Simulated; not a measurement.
# Electronic density of states of amorphous Ge₂Sb₂Te₅ with 3 at. % N by PBE, r²SCAN and HSE06

Amorphous Ge₂Sb₂Te₅ with 3 at. % N. The cell has 74 atoms. It was melted and quenched with a machine-learned potential, then relaxed with PBE. The same atoms were then run with PBE, r²SCAN and HSE06, each at the Γ point alone. Each curve has its zero at its own highest filled level.

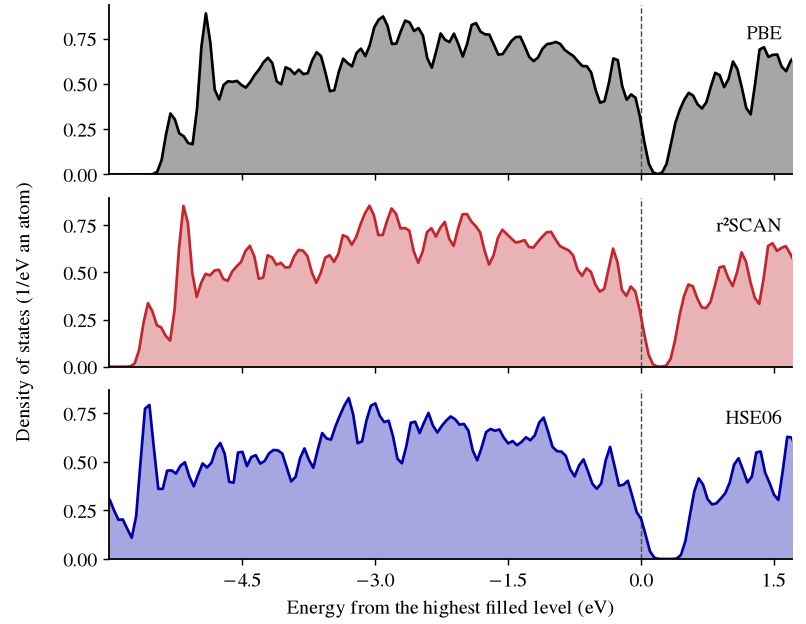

| functional | gap (eV) |
| --- | --- |
| PBE | 0.38 |
| r²SCAN | 0.44 |
| HSE06 | 0.58 |

From PBE to HSE06 the gap grows by 0.20 eV, from 0.38 to 0.58 eV. Spin–orbit coupling is left out.

Values given without a source come from calculations.

Wall times of the underlying runs (SCF and DOS, Ge8Sb8Te20N, 74 atoms, k-mesh 1×1×1), all on 4 threads of Arm Neoverse V2, shared host:

| level | cutoff | wall time |
| --- | --- | --- |
| PBE+D3(BJ) | 420 eV | 38 s |
| HSE06+D3(BJ) | 420 eV | 19 min |
| r2SCAN+D3(BJ) | 500 eV | 94 s |
